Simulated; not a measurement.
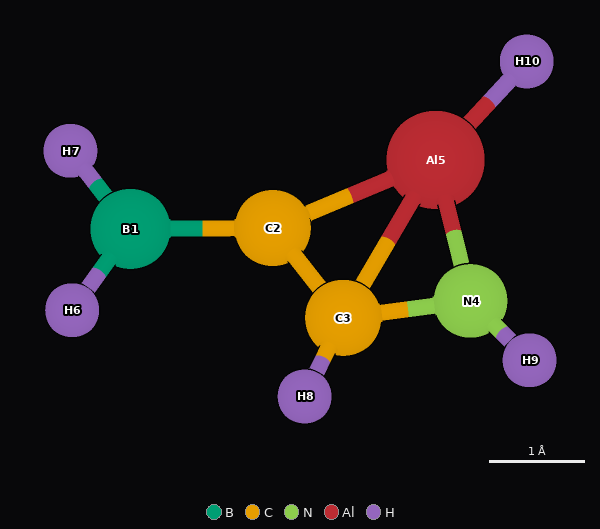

*The input geometry (ball-and-stick view, seen at a tilt; atoms are numbered from 1 in the order of the input). Sticks mark near contacts.*

# Frequency calculation, with input and output: C2H5AlBN

C2H5AlBN, computed with HF/6-31G*, RHF.

The geometry was optimised with HF/6-31G*. Figures and captions count atoms from 1; the log counts them from 0 in places.

## The input
```yaml
basis:
  gaussian:
    orbitals: "6-31G*"
crystal:
  periodic: [false, false, false]
  atoms:
    - {symbol: B, position_ang: [-1.255388, 0.574710, -1.416020]}
    - {symbol: C, position_ang: [-0.133875, 0.239322, -0.469388]}
    - {symbol: C, position_ang: [-0.320684, -0.472510, 0.702545]}
    - {symbol: N, position_ang: [0.814884, -0.675358, 1.424213]}
    - {symbol: Al, position_ang: [1.699072, 0.262013, 0.089008]}
    - {symbol: H, position_ang: [-2.378447, 0.222162, -1.171722]}
    - {symbol: H, position_ang: [-1.083346, 1.191093, -2.427388]}
    - {symbol: H, position_ang: [-1.268169, -0.856442, 1.058441]}
    - {symbol: H, position_ang: [0.789236, -1.175555, 2.282097]}
    - {symbol: H, position_ang: [3.219817, 0.639465, -0.068785]}
hamiltonian:
  xc: hf
phonons:
  temperatures: {t_min: 298.15, t_max: 298.15, t_step: 1}
```

Hardware: 1 thread of Arm Neoverse V2, 24 GiB of memory available, shared host.

Launched with:
```bash
dft run in.yaml --threads 1 --pin off --max-ram 3480MiB --events-out events.jsonl --progress --plain --runs-dir runs
```

## Output
```
Functional definition: HF
  name "HF"
  exchange = exact_x
  correlation = 0
997 factors; integrals over basis functions are off by at most 4.0e-4 eV
mean field evaluation 1: about -10871.4066 eV, gradient 3.6e1 eV
mean field evaluation 2: about -10871.4832 eV, gradient 3.6e1 eV
mean field evaluation 4: about -10874.9363 eV, gradient 3.7e0 eV
mean field evaluation 8: about -10874.9910 eV, gradient 2.8e-1 eV
mean field -10874.99144753 eV, -399.6485643628 hartree, gradient 2.7e-5 eV, S^2 0.000000; 0 other end points of the search recorded, 0 dependent functions left out
the calculation of the forces begins
reference -10874.99144753 eV, -399.6485643628 hartree; 21, 21 occupied and 68, 68 virtual orbitals, 997 factors
these checks for a lower state are left out or cut short: stability, starts, cluster_reference, orbital_swaps, neighbouring_geometries, increment
997 factors; integrals over basis functions are off by at most 4.1e-4 eV
mean field evaluation 16: about -10874.9913 eV, gradient 4.1e-5 eV
mean field -10874.99131099 eV, -399.6485593449 hartree, gradient 2.6e-6 eV, S^2 0.000000; 0 other end points of the search recorded, 0 dependent functions left out
[... from here on the field's lines of each further geometry are left out, up to the last ...]
the calculation of the forces begins
reference -10874.99144138 eV, -399.6485641369 hartree; 21, 21 occupied and 68, 68 virtual orbitals, 997 factors
these checks for a lower state are left out or cut short: stability, starts, cluster_reference, orbital_swaps, neighbouring_geometries, increment
997 factors; integrals over basis functions are off by at most 4.0e-4 eV
mean field -10874.99144532 eV, -399.6485642815 hartree, gradient 3.0e-6 eV, S^2 0.000000; 0 other end points of the search recorded, 0 dependent functions left out
the calculation of the forces begins
reference -10874.99144532 eV, -399.6485642815 hartree; 21, 21 occupied and 68, 68 virtual orbitals, 997 factors
Total energy: -10874.99144753 eV, -399.6485643628 hartree
Atom 0 at    -1.255388     0.574710    -1.416020 Å, force     0.000379    -0.000102     0.000449 eV/Å
Atom 1 at    -0.133875     0.239322    -0.469388 Å, force     0.001780    -0.000174     0.000837 eV/Å
Atom 2 at    -0.320684    -0.472510     0.702545 Å, force     0.001125     0.000484    -0.000812 eV/Å
Atom 3 at     0.814884    -0.675358     1.424213 Å, force    -0.001374    -0.000033    -0.000442 eV/Å
Atom 4 at     1.699072     0.262013     0.089008 Å, force    -0.000962     0.000249    -0.000469 eV/Å
Atom 5 at    -2.378447     0.222162    -1.171722 Å, force     0.000681    -0.000723     0.001471 eV/Å
Atom 6 at    -1.083346     1.191093    -2.427388 Å, force     0.000678    -0.000112     0.000320 eV/Å
Atom 7 at    -1.268169    -0.856442     1.058441 Å, force    -0.001190    -0.000250     0.000215 eV/Å
Atom 8 at     0.789236    -1.175555     2.282097 Å, force    -0.001102     0.000257    -0.000780 eV/Å
Atom 9 at     3.219817     0.639465    -0.068785 Å, force    -0.000015     0.000403    -0.000788 eV/Å
Dipole moment:     0.409264    -0.253174     0.571859 e Å
Vibrations: 212.64 247.88 261.82 404.27 523.41 523.84 578.22 600.27 620.90 765.99 939.05 1078.95 1121.70 1166.29 1225.37 1324.68 1408.38 1453.77 1612.24 2063.47 2641.07 2705.68 3305.46 3898.57 cm⁻¹, zero-point energy 1.902160 eV
```

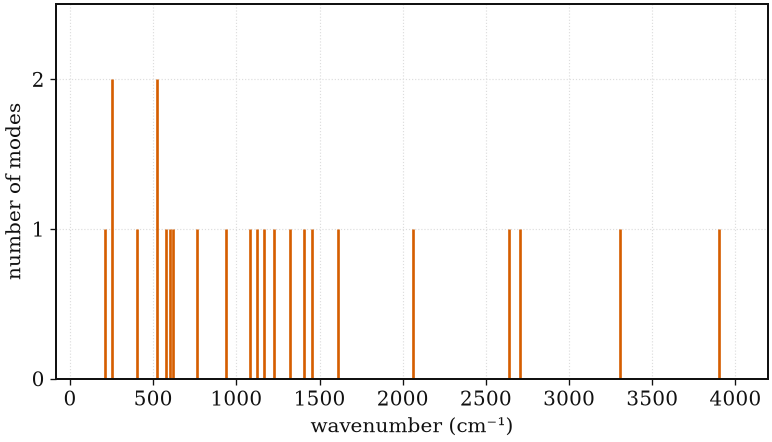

*Harmonic vibrational wavenumbers from the force constants; neighbouring modes closer than 17 cm⁻¹ are counted in one stick.*

24 modes from 213 to 3899 cm⁻¹, none imaginary.

## Key numbers

```tsv
quantity	value
outcome	converged
total energy	−399.648564 hartree
basis functions	89
largest force	0.002 eV/Å
zero-point energy	0.069903 hartree
dipole moment	3.59 D
wavenumbers, lowest and highest	213 and 3899 cm⁻¹
wall time	84 s
peak memory	0.16 GiB
```
